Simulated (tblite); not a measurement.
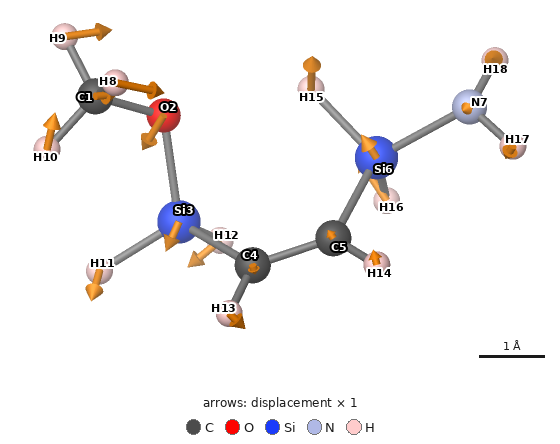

A relaxation of C3H11NOSi2. The starting structure is drawn; orange arrows show the displacements, at their true length. The two geometries are superimposed by the best rigid fit.

The picture is a ball-and-stick view, seen face on.

All numbers below come from tblite 0.8.0, GFN2-xTB geometry optimisation, gas phase. 

> Describe the change and its energy.

Over 156 geometry steps the energy falls by 15.8 kcal/mol. The atom that moves furthest after the best rigid fit is H8 (0.92 Å). Largest moves by element: H 0.92 Å, O 0.76 Å, Si 0.51 Å, C 0.44 Å, N 0.20 Å. Among the contacts that change: Si3–Si6 3.239 → 3.566 Å, O2–Si3 1.694 → 1.626 Å, C5–Si6 1.834 → 1.883 Å, Si3–C4 1.848 → 1.887 Å. Among the angles between lasting bonds that change: O2–Si3–H12 112.9° → 98.4°, C1–O2–Si3 114.3° → 128.4°, C5–Si6–N7 113.4° → 103.0°. Groups turn about C1–O2 by about 40°, O2–Si3 by about 30°, C5–Si6 by about 25°. Cost: 1.9 s on 1 thread of Arm Neoverse N1, with other jobs on the host.
